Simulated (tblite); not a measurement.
## Geometry relaxation of C2H4F2

System: C2H4F2, SMILES FCCF.
Method: GFN2-xTB geometry optimisation, gas phase (tblite 0.8.0).

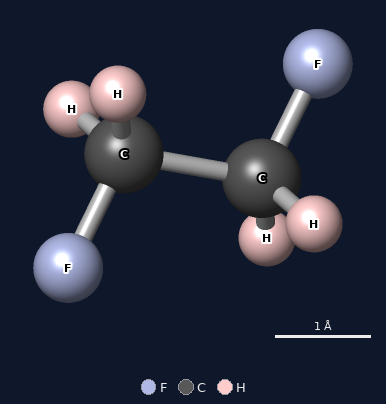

*The structure as given in the input (ball-and-stick view, seen at a tilt).*

Bond lengths as drawn: C–C 1.52 Å, C–F 1.37 Å and C–H 1.08 to 1.09 Å.

## Results in brief

| quantity | value |
| --- | --- |
| outcome | converged |
| total energy | −429.3707 eV |
| hardware | 1 CPU thread, shared host |
| peak memory | 0.18 GiB |

## The input
```
{"job": {"xc": "GFN2-xTB", "basis": "xTB", "kind": "relax"}, "charge": 0, "multiplicity": 1}
F     -1.237300    -0.826500     0.930800
C     -0.756200     0.075600     0.026300
C      0.759500    -0.075100    -0.036200
F      1.244200     0.830700    -0.943700
H     -1.214900    -0.120600    -0.929200
H     -1.040000     1.076700     0.354500
H      1.034700    -1.074700    -0.364400
H      1.219000     0.123200     0.937400
```

The first line tells a small driver script what to run in tblite; the rest is the geometry in Å.

Launched with:
```bash
OMP_NUM_THREADS=1 python <driver script> task.json out
```

## Log
```
step      E/eV     max force
  0    -429.35884    0.557
  1    -429.36512    0.180
  2    -429.36707    0.127
  3    -429.36930    0.114
  4    -429.36998    0.089
  5    -429.37046    0.048
  6    -429.37061    0.038
  7    -429.37061    0.038
  8    -429.37065    0.020
  9    -429.37069    0.013
 10    -429.37070    0.008
 11    -429.37070    0.006
 12    -429.37070    0.005
 13    -429.37070    0.005
 14    -429.37071    0.005
 15    -429.37071    0.003
```

## Trajectory as extended XYZ (Å, eV, eV/Å), 12 frames, from step=0 to step=15
```
8
Properties=species:S:1:pos:R:3:forces:R:3 step=0 energy=-429.35884
F    -1.2373   -0.8265    0.9308   -0.1590  -0.0510   0.0720
C    -0.7562    0.0756    0.0263    0.2500   0.1000   0.3770
C     0.7595   -0.0751   -0.0362   -0.0700   0.2140  -0.0260
F     1.2442    0.8307   -0.9437    0.0950  -0.0990   0.1010
H    -1.2149   -0.1206   -0.9292   -0.1920  -0.2220  -0.4730
H    -1.0400    1.0767    0.3545   -0.0060   0.1030   0.1590
H     1.0347   -1.0747   -0.3644    0.0800  -0.1690  -0.1710
H     1.2190    0.1232    0.9374    0.0020   0.1240  -0.0370
8
Properties=species:S:1:pos:R:3:forces:R:3 step=1 energy=-429.36512
F    -1.2396   -0.8272    0.9318   -0.1100  -0.0140   0.0580
C    -0.7526    0.0770    0.0317   -0.0720   0.0040  -0.0430
C     0.7585   -0.0720   -0.0366    0.0490  -0.0370   0.0110
F     1.2455    0.8293   -0.9423    0.1030  -0.0270   0.0370
H    -1.2177   -0.1238   -0.9360   -0.0090  -0.1190  -0.0860
H    -1.0401    1.0782    0.3568   -0.0040   0.0870   0.1580
H     1.0359   -1.0771   -0.3669    0.0270  -0.0110  -0.1040
H     1.2190    0.1250    0.9369    0.0170   0.1160  -0.0300
8
Properties=species:S:1:pos:R:3:forces:R:3 step=2 energy=-429.36707
F    -1.2419   -0.8276    0.9330   -0.0780   0.0260   0.0140
C    -0.7532    0.0774    0.0320   -0.1050  -0.0060  -0.0710
C     0.7592   -0.0721   -0.0365    0.0190  -0.0670   0.0010
F     1.2476    0.8286   -0.9414    0.0950  -0.0120   0.0200
H    -1.2183   -0.1265   -0.9388    0.0260  -0.0800   0.0120
H    -1.0402    1.0800    0.3600    0.0060   0.0220   0.1170
H     1.0366   -1.0777   -0.3691    0.0170   0.0220  -0.0750
H     1.2194    0.1273    0.9363    0.0210   0.0970  -0.0180
8
Properties=species:S:1:pos:R:3:forces:R:3 step=4 energy=-429.36998
F    -1.2494   -0.8260    0.9345   -0.0320   0.0540  -0.0400
C    -0.7577    0.0779    0.0308   -0.0030  -0.0090  -0.0130
C     0.7596   -0.0743   -0.0366   -0.0300  -0.0050  -0.0080
F     1.2554    0.8265   -0.9388    0.0360  -0.0100   0.0020
H    -1.2184   -0.1344   -0.9422    0.0240  -0.0030   0.0860
H    -1.0398    1.0821    0.3699    0.0120  -0.0800   0.0030
H     1.0386   -1.0778   -0.3763   -0.0010   0.0360  -0.0100
H     1.2207    0.1355    0.9343   -0.0060   0.0170  -0.0200
8
Properties=species:S:1:pos:R:3:forces:R:3 step=5 energy=-429.37046
F    -1.2520   -0.8242    0.9338   -0.0300   0.0190  -0.0160
C    -0.7586    0.0778    0.0303    0.0400  -0.0070   0.0180
C     0.7589   -0.0747   -0.0368   -0.0030   0.0180  -0.0070
F     1.2582    0.8257   -0.9381    0.0120  -0.0060  -0.0030
H    -1.2178   -0.1364   -0.9408   -0.0030   0.0050   0.0340
H    -1.0394    1.0804    0.3723    0.0030  -0.0460  -0.0130
H     1.0390   -1.0769   -0.3783   -0.0040   0.0210   0.0030
H     1.2208    0.1378    0.9332   -0.0150  -0.0050  -0.0150
8
Properties=species:S:1:pos:R:3:forces:R:3 step=6 energy=-429.37061
F    -1.2533   -0.8233    0.9332   -0.0260  -0.0010   0.0010
C    -0.7582    0.0776    0.0304    0.0330  -0.0070   0.0180
C     0.7586   -0.0746   -0.0370    0.0130   0.0170  -0.0060
F     1.2592    0.8254   -0.9380    0.0050   0.0000  -0.0080
H    -1.2176   -0.1368   -0.9397   -0.0110   0.0050   0.0060
H    -1.0392    1.0790    0.3727   -0.0010  -0.0150  -0.0100
H     1.0391   -1.0763   -0.3788   -0.0030   0.0090   0.0040
H     1.2205    0.1384    0.9326   -0.0110  -0.0070  -0.0050
8
Properties=species:S:1:pos:R:3:forces:R:3 step=8 energy=-429.37065
F    -1.2537   -0.8233    0.9333   -0.0200   0.0010   0.0000
C    -0.7577    0.0775    0.0306    0.0130  -0.0080   0.0050
C     0.7588   -0.0743   -0.0371    0.0110   0.0060  -0.0040
F     1.2593    0.8254   -0.9381    0.0060   0.0030  -0.0090
H    -1.2178   -0.1368   -0.9396   -0.0040   0.0060   0.0140
H    -1.0393    1.0788    0.3726    0.0000  -0.0110  -0.0070
H     1.0390   -1.0761   -0.3787   -0.0010   0.0080   0.0030
H     1.2204    0.1383    0.9326   -0.0060  -0.0040   0.0000
8
Properties=species:S:1:pos:R:3:forces:R:3 step=9 energy=-429.37069
F    -1.2545   -0.8233    0.9332   -0.0080   0.0020  -0.0020
C    -0.7571    0.0772    0.0309   -0.0100  -0.0040  -0.0040
C     0.7593   -0.0740   -0.0373    0.0020  -0.0030  -0.0020
F     1.2595    0.8255   -0.9385    0.0050   0.0040  -0.0070
H    -1.2180   -0.1366   -0.9391    0.0020   0.0030   0.0120
H    -1.0393    1.0783    0.3723    0.0020  -0.0050  -0.0020
H     1.0390   -1.0758   -0.3786    0.0040   0.0020  -0.0010
H     1.2201    0.1381    0.9325    0.0030   0.0010   0.0050
8
Properties=species:S:1:pos:R:3:forces:R:3 step=10 energy=-429.37070
F    -1.2549   -0.8233    0.9332   -0.0050   0.0010  -0.0010
C    -0.7570    0.0770    0.0310   -0.0080  -0.0020  -0.0020
C     0.7594   -0.0739   -0.0374   -0.0010  -0.0020   0.0000
F     1.2597    0.8256   -0.9387    0.0030   0.0020  -0.0030
H    -1.2180   -0.1365   -0.9388    0.0000   0.0010   0.0050
H    -1.0392    1.0781    0.3722    0.0020  -0.0010   0.0000
H     1.0390   -1.0757   -0.3786    0.0060   0.0000  -0.0020
H     1.2201    0.1380    0.9326    0.0040   0.0020   0.0030
8
Properties=species:S:1:pos:R:3:forces:R:3 step=12 energy=-429.37070
F    -1.2554   -0.8232    0.9332   -0.0030   0.0000   0.0000
C    -0.7572    0.0769    0.0310    0.0010   0.0000   0.0010
C     0.7595   -0.0739   -0.0374    0.0000  -0.0010   0.0010
F     1.2598    0.8257   -0.9389   -0.0020  -0.0020   0.0020
H    -1.2181   -0.1364   -0.9385   -0.0030  -0.0010  -0.0030
H    -1.0391    1.0780    0.3721    0.0010   0.0020   0.0020
H     1.0393   -1.0756   -0.3787    0.0050   0.0000  -0.0020
H     1.2202    0.1381    0.9327    0.0010   0.0010  -0.0020
8
Properties=species:S:1:pos:R:3:forces:R:3 step=13 energy=-429.37070
F    -1.2558   -0.8232    0.9332   -0.0020   0.0000   0.0000
C    -0.7573    0.0768    0.0310    0.0040   0.0000   0.0010
C     0.7595   -0.0740   -0.0374    0.0000  -0.0010   0.0010
F     1.2598    0.8256   -0.9390   -0.0030  -0.0020   0.0030
H    -1.2183   -0.1364   -0.9385   -0.0020  -0.0010  -0.0040
H    -1.0390    1.0780    0.3722    0.0010   0.0020   0.0010
H     1.0397   -1.0756   -0.3788    0.0030   0.0010   0.0000
H     1.2203    0.1382    0.9327    0.0000   0.0010  -0.0030
8
Properties=species:S:1:pos:R:3:forces:R:3 step=15 energy=-429.37071
F    -1.2563   -0.8231    0.9331    0.0000   0.0010   0.0000
C    -0.7573    0.0768    0.0311    0.0020   0.0000   0.0000
C     0.7595   -0.0741   -0.0373    0.0000  -0.0010   0.0000
F     1.2597    0.8255   -0.9389   -0.0030   0.0000   0.0010
H    -1.2185   -0.1365   -0.9385    0.0000   0.0010   0.0000
H    -1.0388    1.0781    0.3723    0.0010  -0.0010   0.0000
H     1.0403   -1.0755   -0.3789    0.0000   0.0000   0.0010
H     1.2205    0.1383    0.9326   -0.0010   0.0000  -0.0010
```

Time and hardware: the GFN2-xTB geometry optimisation behind this (8 atoms in its input) took 0.04 s (wall time) on one thread of Arm Neoverse V1. The machine was shared, so the time is rough.
